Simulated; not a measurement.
```xyz
8

Ga   -0.9657   -0.3151   -0.1875
S     1.0674    1.4156   -0.4671
H    -0.8149   -0.9840   -1.5933
H    -2.1061    0.6593    0.2730
H     1.6665    0.5592    0.3817
O    -0.0521   -1.1738    1.1326
H     1.5975    0.8180   -1.5468
H    -0.3927   -0.9792    2.0072
```

The product side of a reaction path; geometry: PBE0-D4/def2-TZVP.

Computed with RKS PBE0-D4/def2-TZVPP.

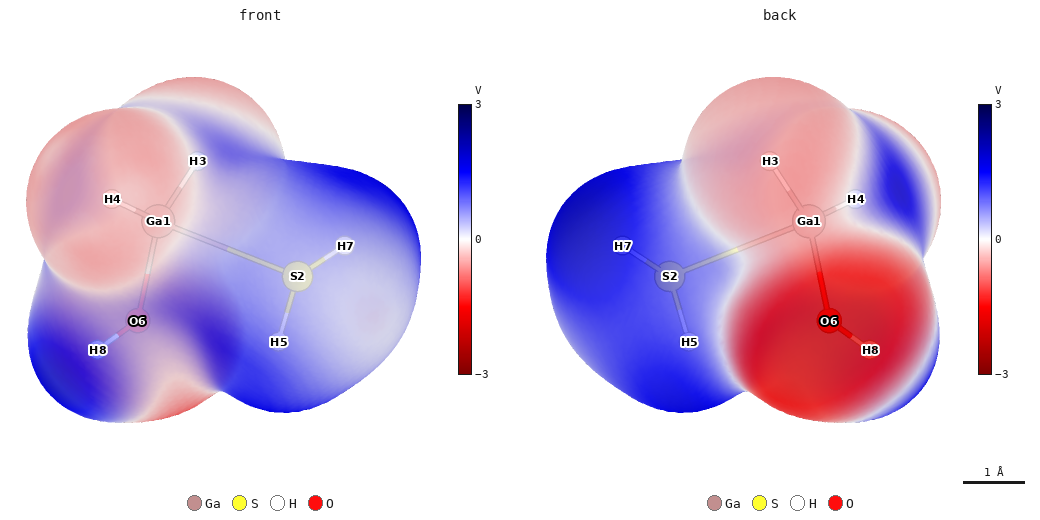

GaH5OS. The electrostatic potential painted on the density surface at 0.002 e/bohr³, seen from the front and from behind; red is negative and blue positive.

**Where is the surface potential most negative and most positive?**

The most negative region (about −1.9 V) lies over O6, the most positive (about +2.0 V) over H7. O6 is a likely acceptor of a hydrogen bond.

Cost: the PBE0-D4/def2-TZVPP run behind this (8 atoms in its input) took 6 s (wall time) on 4 threads of Intel Xeon at 2.5 GHz. The host was shared, and the program was a development build.
